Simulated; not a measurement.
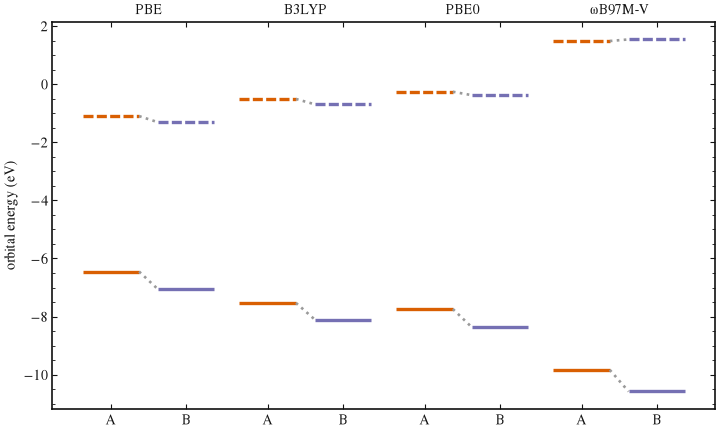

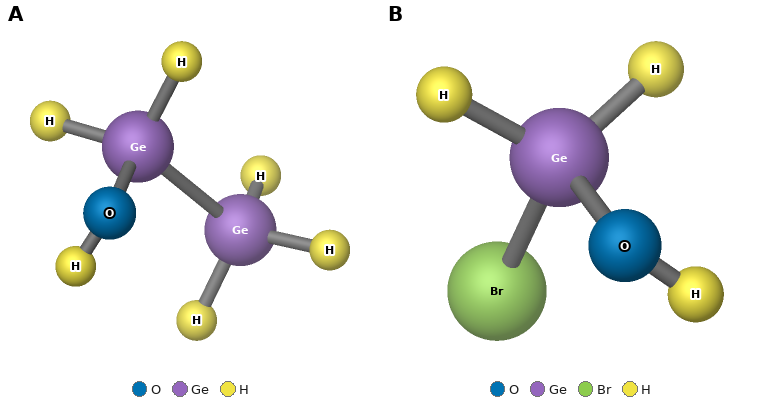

One change: A, Ge₂H₆O (SMILES [OH][GeH2][GeH3]), becomes B, GeH₃OBr (SMILES [OH][GeH2][Br]). GeH₃ on Ge is replaced by Br. HOMO (solid) and LUMO (dashed) computed in def2-TZVPP at PBE0-D4/def2-TZVP geometries, both minima by their frequencies, gas phase. Empty levels above zero depend strongly on the basis.

### What does the change do to HOMO and LUMO?

PBE: the HOMO falls by 0.61 eV, the LUMO falls by 0.21 eV, and the separation goes from 5.35 to 5.75 eV. B3LYP: the HOMO falls by 0.57 eV, the LUMO falls by 0.18 eV, and the separation goes from 7.02 to 7.41 eV. PBE0: the HOMO falls by 0.62 eV, the LUMO falls by 0.12 eV, and the separation goes from 7.48 to 7.98 eV. ωB97M-V: the HOMO falls by 0.75 eV, the LUMO rises by 0.06 eV, and the separation goes from 11.32 to 12.12 eV.

### Do the functionals agree on the effect?

Not on every direction; the HOMO shift lies between −0.75 and −0.57 eV and the LUMO shift between −0.21 and 0.06 eV, while the separations themselves differ by up to 6.4 eV between functionals.
